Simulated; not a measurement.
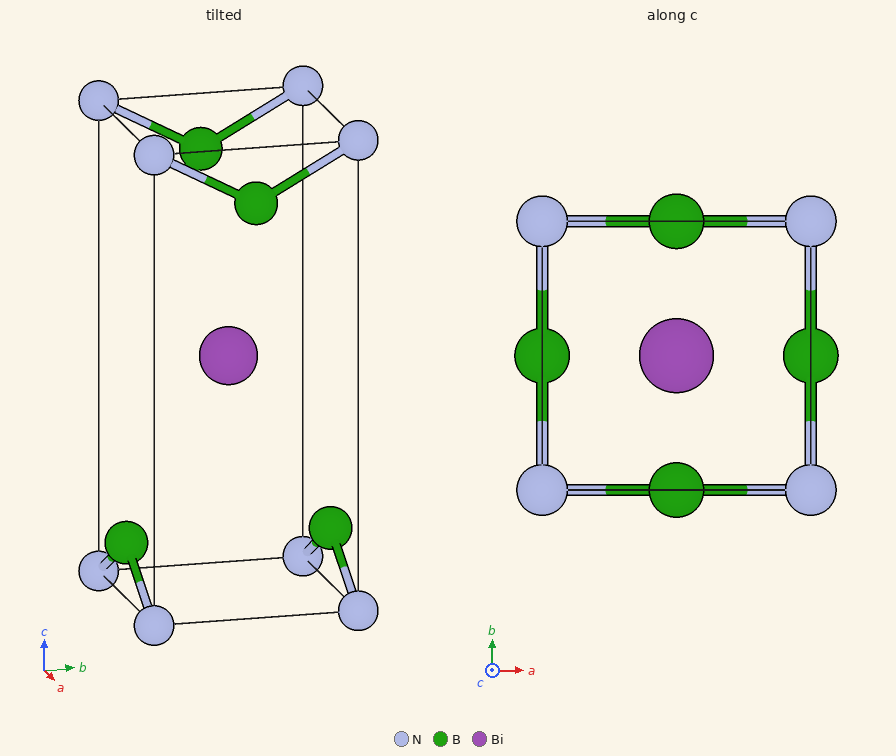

We look at a ball-and-stick model of the crystal slightly off an axis and along the c axis. The lines enclose the conventional unit cell; boundary atoms appear with their images.

BiB$_{2}$N, space group P-4m2 (No. 115), a = 2.828 Å, b = 2.828 Å, c = 6.526 Å, α = 90.00°, β = 90.00°, γ = 90.00°. The initial geometry was a structure type filled with these elements by a generator (whether the compound takes this form wasn't checked). Earlier steps of the study may have refined or changed the cell and positions. The program was used for an electronic-structure calculation on it.

This one geometry was computed with an electronic-structure code (DFT, plane waves, PAW) at three levels of theory: r2SCAN, PBE with spin-orbit coupling and PBE. It was relaxed beforehand with r2SCAN.

> Which level gives the highest pressure at this volume, and what does that say about its equilibrium volume?

Highest: PBE with spin-orbit coupling (2.3 GPa), which points to the largest equilibrium volume. Lowest, with the smallest volume: r2SCAN (0.3 GPa). Levels within 0.5 GPa of each other can't be told apart.

> How does the band gap change with the level of theory?

All levels give a metal.

> Collect the results in a table.

| level | cutoff (eV) | k-mesh of the run's cell | gap (eV) | pressure (GPa) |
| --- | --- | --- | --- | --- |
| r2SCAN | 500 | 10×10×4 | metal | 0.3 |
| PBE with spin-orbit coupling | 420 | 10×10×4 | metal | 2.3 |
| PBE | 420 | 10×10×4 | metal | 1.7 |

Gaps are taken on the k-mesh, the band path or extra points of each run.

Timing: 3 timed runs behind this (inputs of 4 atoms) took 9.1 to 34 s of wall time each, on 2 threads (processor not recorded). Among them: PBE band structure, 9.1 s; r2SCAN single point, 18 s. Launch command: `dft run input.yaml --threads 2 --pin off --max-ram 2211MiB --backend cpu --events-out ev --progress --plain --runs-dir out`. This isn't a like-for-like benchmark. The program was a development build.
